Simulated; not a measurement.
# C2H9OSb: the cost of one run

The runs use an electronic-structure code, Gaussian basis; PBE0-D4 structure, single points in def2-TZVPPD.

Levels: PBE-D4, revPBE-D4, BLYP-D4, r2SCAN-D4, B97M-V, PBE0-D4, B3LYP-D4, HSE06-D4, wB97X-V, wB97M-V, B2PLYP, Hartree-Fock, MP2, CCSD, CCSD(T). The reference is CCSD(T) extrapolated to the basis limit. For elements past Ar these valence bases correlate outer-core shells poorly, so that limit is rough.

Cores are frozen in the correlated methods. Filled d shells of the heavier atoms are correlated. Core potentials replace the inner electrons past krypton, and spin-orbit coupling is left out. B3LYP uses VWN-RPA correlation. B2PLYP carries no dispersion term here.

122 further runs of the same task are left out: 122 set aside as unsound or not needed.

### Step 1. Starting geometry

The pair, from a GFN2-xTB docking trial: 13 atoms, charge 0, spin multiplicity 1.

Atoms are counted from 1 here; the program's logs count them from 0.

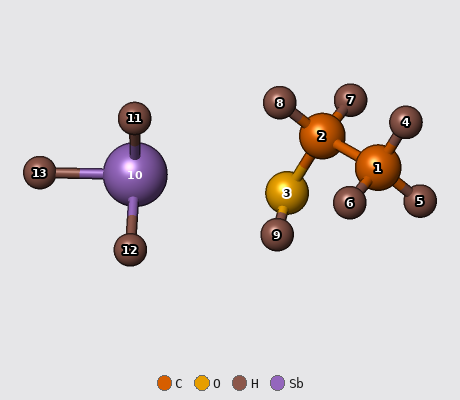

As it starts; carbon orange, oxygen amber, hydrogen brown, antimony purple; atoms are numbered from 1 in the order of the file.

As a file:

```xyz
13

C     0.5700   -0.0913   -2.1317
C    -0.2087    0.4801   -0.9567
O    -0.6931   -0.5302   -0.0939
H     0.8849    0.7075   -2.7951
H    -0.0495   -0.7879   -2.6912
H     1.4571   -0.6167   -1.7825
H    -1.0924    1.0199   -1.3058
H     0.4221    1.1774   -0.3888
H    -0.0150   -1.2128   -0.0197
Sb   -1.0156   -0.0426    2.7503
H     0.2120    1.0531    2.3562
H     0.1171   -1.2961    2.6689
H    -0.5889    0.1395    4.3900
```

Atoms 1 to 9 are fragment A (C2H6O), the rest fragment B (SbH3).

### Step 2. A first relaxation in a small basis

The input, pre/in.yaml:

```yaml
crystal:
  periodic: [false, false, false]
  atoms:
    - {symbol: C, position_ang: [0.570000, -0.091300, -2.131700]}
    - {symbol: C, position_ang: [-0.208700, 0.480100, -0.956700]}
    - {symbol: O, position_ang: [-0.693100, -0.530200, -0.093900]}
    - {symbol: H, position_ang: [0.884900, 0.707500, -2.795100]}
    - {symbol: H, position_ang: [-0.049500, -0.787900, -2.691200]}
    - {symbol: H, position_ang: [1.457100, -0.616700, -1.782500]}
    - {symbol: H, position_ang: [-1.092400, 1.019900, -1.305800]}
    - {symbol: H, position_ang: [0.422100, 1.177400, -0.388800]}
    - {symbol: H, position_ang: [-0.015000, -1.212800, -0.019700]}
    - {symbol: Sb, position_ang: [-1.015600, -0.042600, 2.750300]}
    - {symbol: H, position_ang: [0.212000, 1.053100, 2.356200]}
    - {symbol: H, position_ang: [0.117100, -1.296100, 2.668900]}
    - {symbol: H, position_ang: [-0.588900, 0.139500, 4.390000]}
basis:
  gaussian: {orbitals: def2-SVP}
hamiltonian: {xc: pbe, dispersion: d4}
relax: {f_tol: 0.03, max_steps: 250}
```

On the command line:

```
$ dft run in.yaml --threads 2 --pin off --events-out ev --progress --plain --max-ram 22528MiB --backend cpu
```

**Question.** How long does this run take on 2 threads of AMD EPYC 7R13, shared host?

About 13 s.
